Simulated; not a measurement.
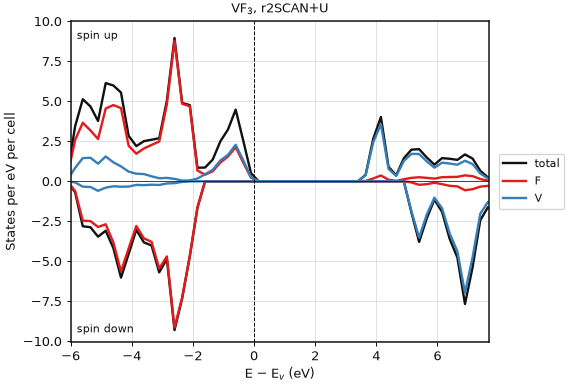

Density of states. Energies are counted from the top of the valence band. The partial curves are projected on Löwdin-orthogonalised atomic shells. Spin-down states are drawn negative.

System: VF₃, space group Pm-3m, 8 atoms in the cell.

```xyz
8
Lattice="3.8625 0.0000 0.0000 0.0000 3.8625 0.0000 0.0000 0.0000 7.7250" Properties=species:S:1:pos:R:3 pbc="T T T"
V     0.0000    0.0000    0.0000
V     0.0000    0.0000    3.8625
F     1.9313    0.0000    0.0000
F     1.9313    0.0000    3.8625
F     0.0000    1.9313    0.0000
F     0.0000    1.9313    3.8625
F     0.0000    0.0000    1.9313
F     0.0000    0.0000    5.7938
```

Computed with an electronic-structure code: DFT with r2SCAN, PAW plane waves, Ueff = 5.3 eV on V d, spin-polarised, 6×6×3 k mesh, 500 eV cutoff, Fermi-Dirac smearing of 0.068 eV.

**Is there a gap at the Fermi level, and how wide?**

There is a gap; over the k points computed it is 3.68 eV.

**Is the cell magnetic? Give the net moment.**

The two spin channels differ: the cell has a net moment of 4.0 μB, with spin up in the majority.

**What is the character of the states on either side of the gap?**

By projected weight, the top eV of the valence band is V (50 %) and F (50 %); the bottom eV of the conduction band is V almost alone.

The run kept no symmetry, so the electronic state (orbital or magnetic order) can be less symmetric than the lattice. The structure was built from a prototype or by substitution, so it need not be a known phase.

Run time: the run behind this (8 atoms in its input) took 5.3 min of wall time on one thread (processor not recorded). The program was a development build.
